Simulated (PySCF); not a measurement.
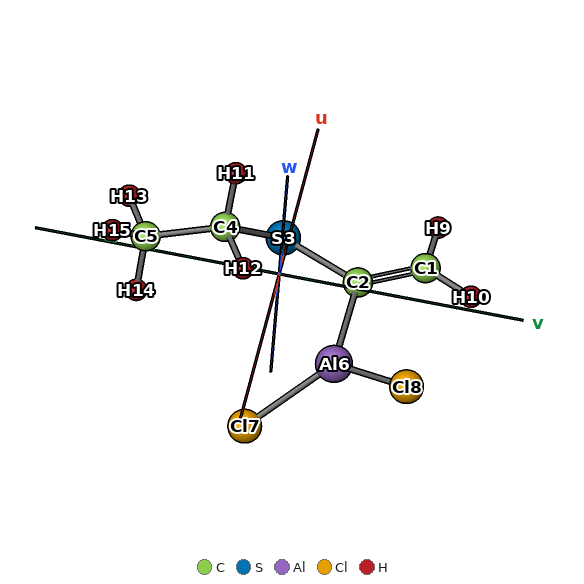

The lines u, v and w are the principal axes of the static dipole polarisability. The computed structure is the end point of a GFN2-xTB optimisation. No frequency run is at hand to confirm it as a minimum. Method: CAM-B3LYP/def2-SVPD (PySCF 2.14.0).

Question: Along which axis is the molecule most polarisable, and along which least?

Answer: Most along v, least along w.

Question: Give the three principal values.

Answer: u 121.5, v 142.6, w 93.3 bohr³; mean 119.1, anisotropy 42.9 bohr³.

The geometry is semi-empirical. Around Al such bond lengths and angles can be off by a tenth of an ångström or more and by several degrees, and values that hang on the shape move with them.

Run time: the TDDFT CAM-B3LYP/def2-SVPD run behind this (15 atoms in its input) took 2.4 min (wall time) on one thread of Arm Neoverse N1, with a peak memory of 1.1 GiB. The host was shared, so the time is rough.
